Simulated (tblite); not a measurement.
# C$_{4}$H$_{9}$O$_{2}$PSi: geometry relaxation

The run: geometry relaxation of C$_{4}$H$_{9}$O$_{2}$PSi, SMILES C=C(O[SiH2]P)C(C)=O. Method and program: GFN2-xTB geometry optimisation, gas phase (tblite 0.8.0).

It belongs to a series of runs on one base structure; here: constitutional isomer.

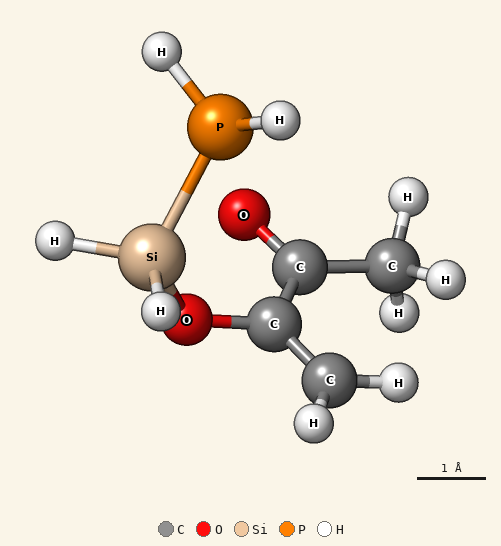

*The starting structure (ball-and-stick view, seen at a tilt).*

**Input file**
```
{"job": {"kind": "relax", "xc": "GFN2-xTB", "basis": "xTB"}, "charge": 0, "multiplicity": 1}
C      1.059700    -1.293300     0.945000
C      0.669400    -0.691700    -0.164000
O     -0.325400    -1.268500    -0.914100
Si    -2.019200    -1.108900    -0.566000
P     -2.572200     0.909200     0.109600
C      1.246300     0.550000    -0.651700
C      2.339400     1.282200     0.053100
O      0.847200     1.089600    -1.729000
H      0.664700    -2.202900     1.346900
H      1.845300    -0.812000     1.524400
H     -2.758600    -1.397500    -1.800000
H     -2.464300    -2.159500     0.413900
H     -3.418500     1.609400    -0.815200
H     -2.964400     0.980800     1.478200
H      2.233400     2.384600    -0.113500
H      2.277400     1.153300     1.180900
H      3.332700     0.987300    -0.308300
```

The first line tells a small driver script what to run in tblite; the rest is the geometry in Å.

Command:
```bash
OMP_NUM_THREADS=1 python <driver script> task.json out
```

**What the program printed**
```
step      E/eV     max force
  0    -693.57326    4.621
  1    -693.90707    4.449
  2    -694.16621    1.740
  3    -694.37773    1.502
  4    -694.64148    1.794
  5    -694.76435    1.228
  6    -694.84239    0.614
  7    -694.86072    0.486
  8    -694.87651    0.332
  9    -694.89343    0.366
 10    -694.90976    0.423
 11    -694.92748    0.464
 12    -694.93745    0.285
 13    -694.94443    0.233
 14    -694.95073    0.287
 15    -694.95700    0.247
 16    -694.96185    0.152
 17    -694.96523    0.124
 18    -694.96810    0.176
 19    -694.97115    0.190
 20    -694.97407    0.134
 21    -694.97633    0.102
 22    -694.97809    0.121
 23    -694.97994    0.117
 24    -694.98221    0.133
 25    -694.98467    0.112
 26    -694.98706    0.113
 27    -694.98962    0.152
 28    -694.99303    0.173
 29    -694.99778    0.177
 30    -695.00369    0.202
 31    -695.01053    0.245
 32    -695.01863    0.257
 33    -695.02888    0.268
 34    -695.04319    0.393
 35    -695.05956    0.431
 36    -695.07499    0.470
 37    -695.05076    1.278
 38    -695.09783    0.331
 39    -695.10815    0.284
 40    -695.13083    0.340
 41    -695.14027    0.272
 42    -695.15512    0.273
 43    -695.16256    0.317
 44    -695.17479    0.293
 45    -695.18303    0.342
 46    -695.19184    0.245
 47    -695.19882    0.202
 48    -695.20587    0.212
 49    -695.21360    0.288
 50    -695.22199    0.487
 51    -695.23325    0.531
 52    -695.24875    0.513
 53    -695.26235    0.341
 54    -695.27008    0.288
 55    -695.28120    0.339
 56    -695.29204    0.317
 57    -695.30822    0.293
 58    -695.32419    0.298
 59    -695.33367    0.284
 60    -695.34257    0.297
 61    -695.35075    0.283
 62    -695.35839    0.264
 63    -695.36530    0.202
 64    -695.37136    0.219
 65    -695.37527    0.143
 66    -695.37744    0.075
 67    -695.37851    0.069
 68    -695.37941    0.076
 69    -695.38056    0.070
 70    -695.38195    0.086
 71    -695.38316    0.073
 72    -695.38391    0.053
 73    -695.38436    0.041
 74    -695.38473    0.042
 75    -695.38517    0.041
 76    -695.38567    0.065
 77    -695.38630    0.079
 78    -695.38721    0.079
 79    -695.38846    0.078
 80    -695.38982    0.100
 81    -695.39099    0.091
 82    -695.39182    0.086
 83    -695.39236    0.070
 84    -695.39299    0.087
 85    -695.39412    0.117
 86    -695.39570    0.119
 87    -695.39718    0.106
 88    -695.39852    0.091
 89    -695.39953    0.128
 90    -695.40051    0.170
 91    -695.40174    0.145
 92    -695.40358    0.086
 93    -695.40407    0.071
 94    -695.40457    0.075
 95    -695.40507    0.064
 96    -695.40571    0.064
 97    -695.40640    0.068
 98    -695.40707    0.062
 99    -695.40769    0.053
100    -695.40812    0.061
101    -695.40856    0.049
102    -695.40888    0.036
103    -695.40906    0.029
104    -695.40919    0.036
105    -695.40930    0.027
106    -695.40944    0.038
107    -695.40963    0.047
108    -695.40979    0.038
109    -695.40988    0.014
110    -695.40991    0.012
111    -695.40993    0.013
112    -695.40996    0.015
113    -695.41001    0.014
114    -695.41006    0.017
115    -695.41012    0.023
116    -695.41019    0.027
117    -695.41029    0.028
118    -695.41042    0.026
119    -695.41056    0.031
120    -695.41068    0.026
121    -695.41076    0.018
122    -695.41084    0.021
123    -695.41094    0.023
124    -695.41106    0.032
125    -695.41117    0.029
126    -695.41125    0.018
127    -695.41132    0.017
128    -695.41137    0.017
129    -695.41141    0.019
130    -695.41146    0.013
131    -695.41151    0.016
132    -695.41156    0.017
133    -695.41161    0.016
134    -695.41164    0.011
135    -695.41167    0.011
136    -695.41168    0.011
137    -695.41170    0.010
```

**Trajectory as extended XYZ (Å, eV, eV/Å), 6 of the 138 frames kept, from step=0 to step=137**
```
17
Properties=species:S:1:pos:R:3:forces:R:3 step=0 energy=-693.57326
C     1.0597   -1.2933    0.9450    1.0910   0.4210   1.1390
C     0.6694   -0.6917   -0.1640   -1.1500  -0.9450  -0.4850
O    -0.3254   -1.2685   -0.9141   -1.8110   0.8110   0.6050
Si   -2.0192   -1.1089   -0.5660    0.6590  -0.9390  -0.3990
P    -2.5722    0.9092    0.1096    1.3130   1.3390   0.0680
C     1.2463    0.5500   -0.6517   -0.7380   2.6220  -3.7330
C     2.3394    1.2822    0.0531    0.1620   0.7220   1.9460
O     0.8472    1.0896   -1.7290    0.5850  -1.8130   2.6630
H     0.6647   -2.2029    1.3469   -0.2200  -0.1050  -0.1750
H     1.8453   -0.8120    1.5244   -0.1820  -0.4090  -0.0750
H    -2.7586   -1.3975   -1.8000    0.4940   0.0700  -0.0030
H    -2.4643   -2.1595    0.4139    0.4820   0.4390  -0.2110
H    -3.4185    1.6094   -0.8152   -0.0050  -0.9630   1.2030
H    -2.9644    0.9808    1.4782   -0.6010  -0.2150  -1.2200
H     2.2334    2.3846   -0.1135    0.0270  -0.9750  -0.1690
H     2.2774    1.1533    1.1809    0.2680  -0.0070  -1.3080
H     3.3327    0.9873   -0.3083   -0.3760  -0.0510   0.1530
17
Properties=species:S:1:pos:R:3:forces:R:3 step=27 energy=-694.98962
C     1.1125   -1.3013    0.9886    0.0980  -0.0110  -0.0740
C     0.6572   -0.6979   -0.1076   -0.0340  -0.0250   0.0010
O    -0.3774   -1.2349   -0.7945   -0.0480   0.0510   0.0100
Si   -1.9682   -0.9780   -0.5738   -0.1000   0.0210   0.0200
P    -2.3074    1.1183    0.1664    0.0480  -0.0050  -0.0010
C     1.1566    0.5927   -0.6884   -0.0910  -0.0050   0.0030
C     2.2771    1.2858    0.0393   -0.0290   0.0300  -0.0030
O     0.6411    1.0543   -1.6794    0.0090  -0.0900   0.1220
H     0.6361   -2.2081    1.3264    0.0840   0.0610   0.0130
H     1.9671   -0.9485    1.5319   -0.0160  -0.0170   0.0390
H    -2.4901   -1.2910   -1.8931    0.0050  -0.0030   0.0020
H    -2.4465   -1.8946    0.4763    0.0230  -0.0240  -0.0820
H    -3.4021    1.3711   -0.6326    0.0090   0.0290  -0.0990
H    -3.1319    0.7525    1.2158    0.0110  -0.0210   0.0570
H     2.2638    2.3365   -0.2306    0.0260   0.0880  -0.0480
H     2.1708    1.1854    1.1130    0.0200   0.0080   0.0300
H     3.2343    0.8698   -0.2676   -0.0140  -0.0880   0.0070
17
Properties=species:S:1:pos:R:3:forces:R:3 step=55 energy=-695.28120
C     1.5077   -1.4475    0.9998    0.1200   0.0540  -0.0200
C     0.6362   -0.8397    0.1891    0.0720  -0.0530   0.1070
O    -0.5140   -1.4503   -0.1189    0.0350   0.1000  -0.0140
Si   -1.9609   -0.8466   -0.6001    0.1620   0.2220  -0.0780
P    -2.3642    1.1270    0.3916    0.0750  -0.3200   0.0830
C     0.8417    0.5334   -0.3687    0.0030  -0.1020   0.1720
C     2.1387    1.2525   -0.1080   -0.1140  -0.1390   0.0590
O    -0.0630    1.0639   -0.9742   -0.1920  -0.0650  -0.2280
H     1.3247   -2.4335    1.3881   -0.1190   0.0410  -0.0040
H     2.4147   -0.9693    1.3020    0.1670  -0.0090   0.0180
H    -1.9594   -0.7715   -2.0643   -0.0350   0.0410   0.0700
H    -2.8119   -1.9359   -0.1340   -0.0120  -0.0520   0.0350
H    -2.9198    1.6079   -0.7663   -0.1650   0.2290  -0.0400
H    -3.5908    0.7838    0.9488   -0.0310   0.0490  -0.1330
H     2.3125    1.9917   -0.8869   -0.0810   0.0040   0.0380
H     2.0199    1.7743    0.8446    0.1120  -0.0430  -0.0780
H     2.9810    0.5718   -0.0526    0.0030   0.0430   0.0130
17
Properties=species:S:1:pos:R:3:forces:R:3 step=82 energy=-695.39182
C     1.5889   -1.4656    1.0344   -0.0040  -0.0030   0.0120
C     0.6573   -0.8594    0.2892   -0.0040  -0.0230   0.0160
O    -0.5401   -1.4161    0.0978   -0.0090  -0.0250  -0.0180
Si   -1.8866   -0.7670   -0.5928   -0.0200  -0.0050   0.0270
P    -2.5140    1.0758    0.5217   -0.0120   0.0050  -0.0170
C     0.8295    0.4558   -0.3776   -0.0350   0.0120   0.0130
C     2.0841    1.2410   -0.1503   -0.0180  -0.0050   0.0160
O    -0.0846    0.8721   -1.0625   -0.0130   0.0110   0.0330
H     1.3727   -2.4122    1.4974   -0.0040   0.0050  -0.0130
H     2.5624   -1.0483    1.2040   -0.0270   0.0210  -0.0190
H    -1.8402   -0.6780   -2.0469    0.0150   0.0080  -0.0350
H    -2.7847   -1.8684   -0.2199    0.0810   0.0060   0.0280
H    -2.7582    1.8488   -0.5937    0.0220   0.0060  -0.0140
H    -3.8434    0.7068    0.6278    0.0100   0.0130  -0.0040
H     2.1435    2.0557   -0.8694   -0.0190  -0.0290   0.0340
H     2.0424    1.6611    0.8550    0.0250  -0.0120  -0.0280
H     2.9639    0.6099   -0.2240    0.0130   0.0170  -0.0300
17
Properties=species:S:1:pos:R:3:forces:R:3 step=110 energy=-695.40991
C     1.6000   -1.4528    1.0455    0.0070   0.0000  -0.0010
C     0.6460   -0.8577    0.3207    0.0020  -0.0010   0.0000
O    -0.5441   -1.4281    0.1363   -0.0020   0.0010   0.0050
Si   -1.8979   -0.7951   -0.5554   -0.0010   0.0020   0.0020
P    -2.5801    1.0503    0.5189   -0.0020   0.0050  -0.0090
C     0.7944    0.4660   -0.3315    0.0030  -0.0050  -0.0020
C     2.0657    1.2375   -0.1528   -0.0010  -0.0040   0.0040
O    -0.1362    0.8859   -0.9912    0.0040   0.0020   0.0060
H     1.4151   -2.4103    1.4983    0.0010   0.0010  -0.0020
H     2.5632   -1.0077    1.1997    0.0050   0.0010  -0.0050
H    -1.8364   -0.7222   -2.0124    0.0080  -0.0030  -0.0030
H    -2.7578   -1.9127   -0.1546   -0.0060  -0.0010   0.0030
H    -2.5446    1.8889   -0.5748   -0.0120   0.0030   0.0000
H    -3.9292    0.7907    0.3606    0.0040   0.0020   0.0000
H     2.0043    2.1694   -0.7095   -0.0020  -0.0020   0.0030
H     2.2192    1.4556    0.9016   -0.0050  -0.0020   0.0050
H     2.9113    0.6543   -0.5094   -0.0020   0.0000  -0.0060
17
Properties=species:S:1:pos:R:3:forces:R:3 step=137 energy=-695.41170
C     1.6152   -1.4662    1.0292    0.0030  -0.0030   0.0020
C     0.6477   -0.8569    0.3343    0.0020  -0.0040   0.0000
O    -0.5531   -1.4126    0.1771    0.0010   0.0030   0.0000
Si   -1.8971   -0.7866   -0.5417    0.0030   0.0050   0.0080
P    -2.5803    1.0982    0.4628    0.0050  -0.0010  -0.0020
C     0.7959    0.4670   -0.3175    0.0030  -0.0080  -0.0020
C     2.0662    1.2385   -0.1352   -0.0010  -0.0030   0.0040
O    -0.1335    0.8868   -0.9788    0.0000   0.0000   0.0020
H     1.4343   -2.4250    1.4810   -0.0040   0.0010  -0.0050
H     2.5880   -1.0332    1.1575   -0.0070   0.0030  -0.0050
H    -1.8090   -0.7594   -1.9995   -0.0030   0.0030   0.0050
H    -2.7677   -1.8882   -0.1198   -0.0010  -0.0010   0.0010
H    -2.6224    1.8722   -0.6773    0.0020   0.0010  -0.0040
H    -3.9288    0.8005    0.3866   -0.0030  -0.0060  -0.0040
H     1.9822    2.1968   -0.6415    0.0030   0.0010  -0.0010
H     2.2527    1.3998    0.9236    0.0020   0.0080   0.0050
H     2.9024    0.6805   -0.5509   -0.0050   0.0010  -0.0010
```

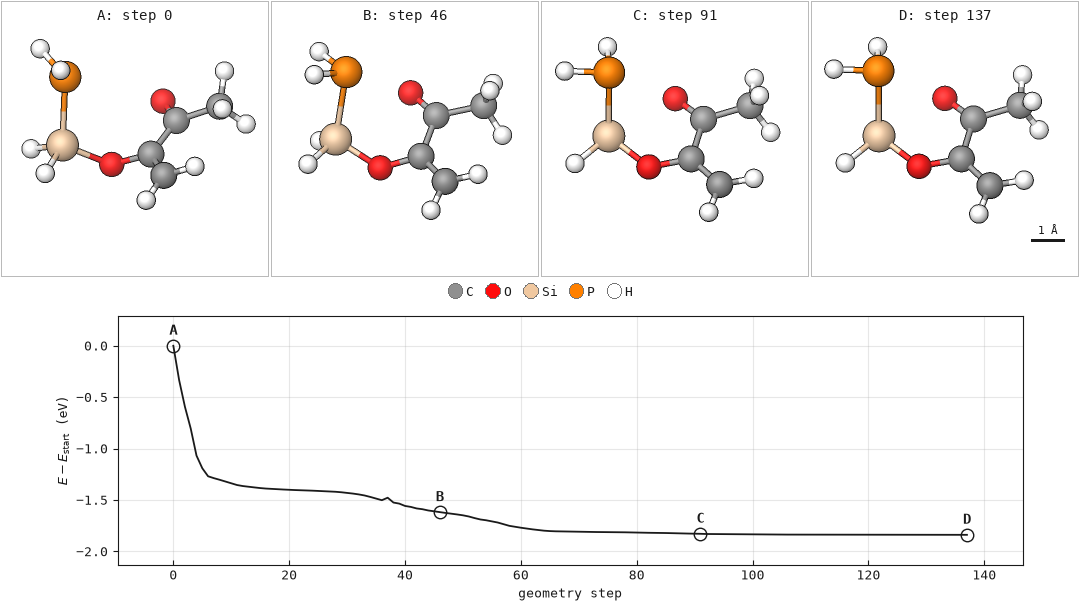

*Frames of the relaxation (ball-and-stick view, seen at a tilt) above the curves, on which the letters mark them (steps are counted from 0).*

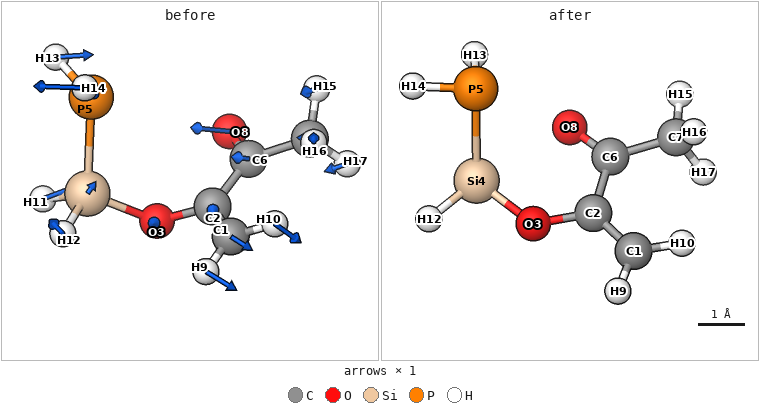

*Before (left) and after (right) the relaxation, at one scale (ball-and-stick view, seen at a tilt). The blue arrows give the displacements, at true length.*

The energy falls by 1.838 eV in 137 geometry steps. Largest force component: 3.7 eV/Å at the start, 0.008 eV/Å at the end. The atom that moves furthest after the best rigid fit is H14 (1.46 Å). Largest moves by element: H 1.46 Å, O 1.26 Å, C 0.59 Å, P 0.41 Å, Si 0.35 Å. Among the contacts that change: O3–Si4 1.737 → 1.648 Å, P5–H13 1.436 → 1.379 Å, C6–O8 1.269 → 1.215 Å, C7–H16 1.137 → 1.087 Å. Among the angles that change: H13–P5–H14 115.6° → 92.6°, Si4–P5–H14 114.2° → 95.2°, Si4–P5–H13 113.4° → 96.4°. (Atoms are counted from 1 in the order of the input.)

**Results in brief**

```tsv
quantity	value
outcome	converged
total energy	−695.4117 eV
hardware	1 CPU thread, shared host
wall time	1.1 s
peak memory	0.18 GiB
```

Hardware used: one thread of Arm Neoverse V1. The machine was shared with other jobs.
